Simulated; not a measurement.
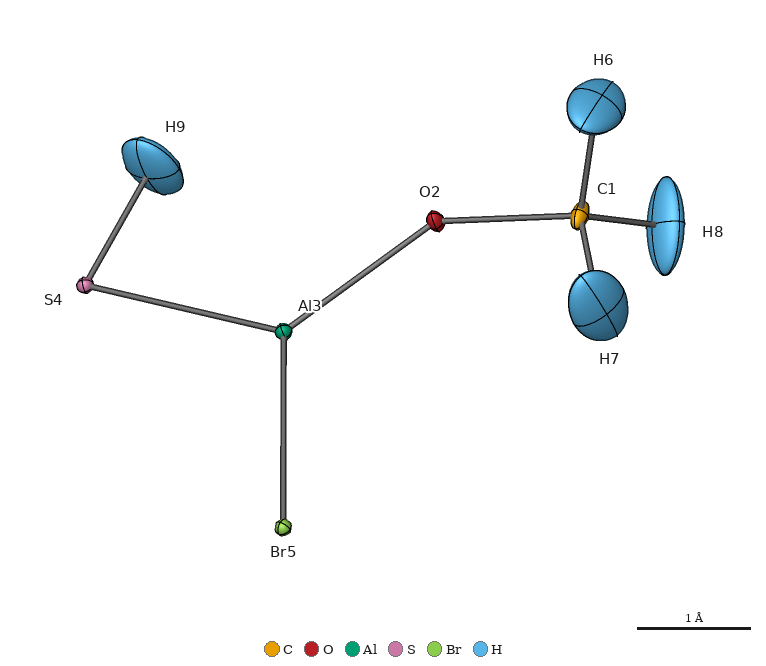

Displacement ellipsoids at the 50 % level, from the internal vibrations of the free molecule (harmonic, no overall translation or rotation; no half-axis is drawn under 0.075 Å). Vibrations computed with RKS PBE0-D4/def2-TZVP. Temperature: 0 K (zero-point motion alone).

List U_eq and the three principal root-mean-square amplitudes for each kind of atom.

| atom | U_eq (Å²) | rms amplitudes (Å) |
| --- | --- | --- |
| C1 | 0.0049 | 0.048, 0.059, 0.095 |
| O2 | 0.0034 | 0.042, 0.055, 0.073 |
| Al3 | 0.0019 | 0.036, 0.039, 0.053 |
| S4 | 0.0015 | 0.026, 0.036, 0.049 |
| Br5 | 0.00041 | 0.006, 0.023, 0.026 |
| H6, H8 | 0.0385 | 0.089, 0.162, 0.285 |
| H7 | 0.0399 | 0.095, 0.175, 0.283 |
| H9 | 0.0336 | 0.089, 0.174, 0.251 |

Run time: the PBE0-D4/def2-TZVP vibrational analysis behind this (9 atoms in its input) took 2.3 min of wall time on 4 threads (processor not recorded). The program was a development build.
